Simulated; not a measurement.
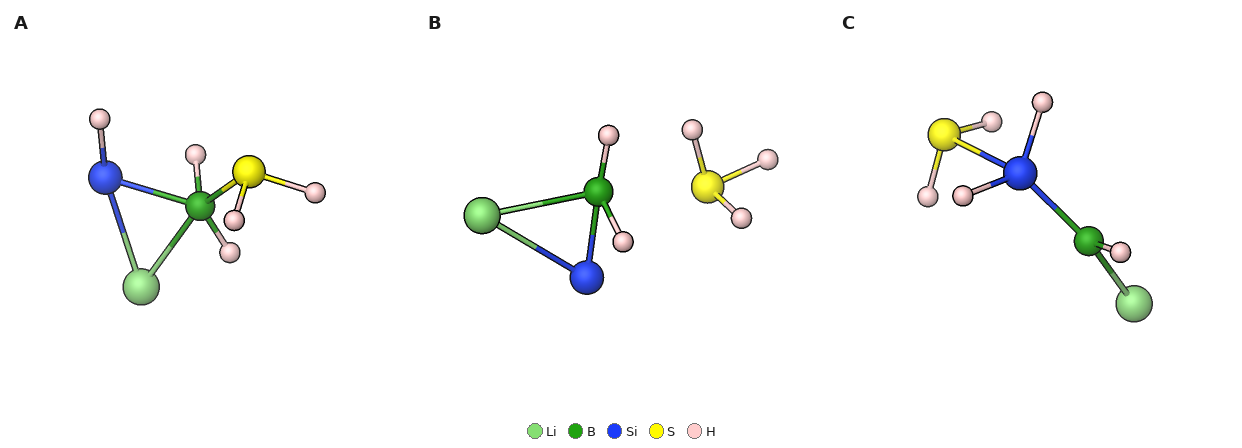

3 stationary structures of one formula. State: charge +1, singlet. Geometries: PBE0-D4/def2-TZVP. Electronic energies: RHF-CCSD(T) (frozen core)/def2-TZVPP, without zero-point energy. No frequency run is at hand to confirm each as a minimum. Each is one conformer, not always the lowest.

Which structure is the most stable?

Answer. A is lowest; C lies 1.024 eV above it, B lies 2.065 eV above it.

Timing: 3 timed runs behind this (CCSD(T)/def2-TZVPP; inputs of 9 atoms) took 44 to 47 s of wall time each, on 2 threads of Arm Neoverse V2. The hosts were shared, so the times are rough. The program was a development build.
